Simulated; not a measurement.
# LiBr between doped MgSe leads: predicting the conductance at another density

Set-up. Plane waves with PAW datasets, PBE. The stack is MgSe 9 / LiBr 3 planes of MgSe (rock salt 001) and LiBr (rock salt 001). Added electrons are compensated by a uniform background, densities are means over the cell, and G is the conductance at 300 K on a typed mesh. The net has a side of 3.896 Å , chosen from lattice constants near PBE's, with joins as laid. The error is the largest of the program's estimates from energy step, mesh, the leads' potential steps and neutrality.

What is known so far:

```tsv
electrons (cm⁻³)	G (S/m²)	error (%)	lead step (meV)	G over the bare lead's
2e20	4.07e11	65	23	0.012
2e21	1.80e13	39	24	0.13
```

Task: A third run has 5e20 electrons a cm³. Take G ∝ nᵏ through the two rows and predict its conductance.

**Worked fit.** The power is ln(1.80e13 / 4.07e11) / ln(2e21 / 2e20) = 3.79 / 2.30 = 1.64 (unrounded values). Then G = 4.07e11 × (5e20 / 2e20)^1.64 = 1.84e12 S/m².

Check: The run gave 8.71e11 S/m², with an error estimate of 51 %. The prediction is 2.11 times that, too high by a factor of 2.1. A miss of this size lies within the runs' error estimates taken together.

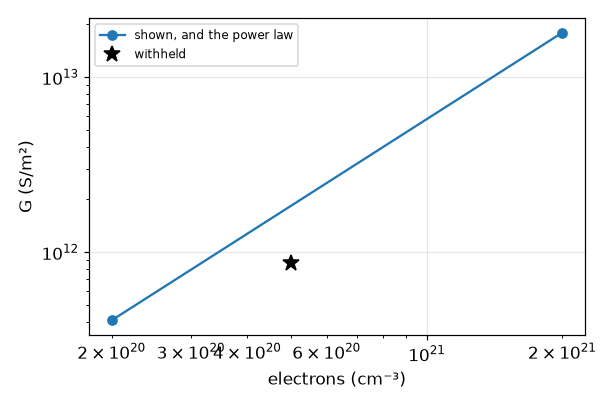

Power law and withheld run.

Caveats: The background also charges the layer, so its barrier shifts with the density. Light carriers are counted roughly on such meshes. No spin-orbit coupling or scattering. The rows shown are chosen by tests on error estimates (under 100 to 120 %), lead steps (under 150 meV, though the program warns over 25), intact interfaces and, for fits, a steady trend in the rows shown; the data set holds 51 series of this kind, and not all pass.

Wall times in the study that this comes from, which may hold more runs than are used here (PBE, cutoff 420 eV), all on 4 threads of Arm Neoverse V2, shared host:

| run | formula | atoms | charge | k-mesh | wall time |
| --- | --- | --- | --- | --- | --- |
| cell relaxation | LiBr | 4 | 0 | 6×6×4 | 1.3 s |
| SCF and bands | LiBr | 4 | 0 | 6×6×6 | 2 s |
| cell relaxation | MgSe | 4 | 0 | 6×6×4 | 2.5 s |
| SCF and bands | MgSe | 4 | 0 | 6×6×6 | 4.7 s |
| SCF and transmission | LiMg3Se3Br | 24 | -0.25078 | 12×12×3 | 15 min |
| SCF and transmission | LiMg3Se3Br | 24 | -1.00313 | 12×12×3 | 12 min |
| SCF and transmission | LiMg3Se3Br | 24 | -0.10031 | 12×12×3 | 16 min |

[Logs are printed without paths, hosts, clocks, repeated set-up lines and the standing remarks that a program may print on its own settings, such as how far it seeks lower states.]
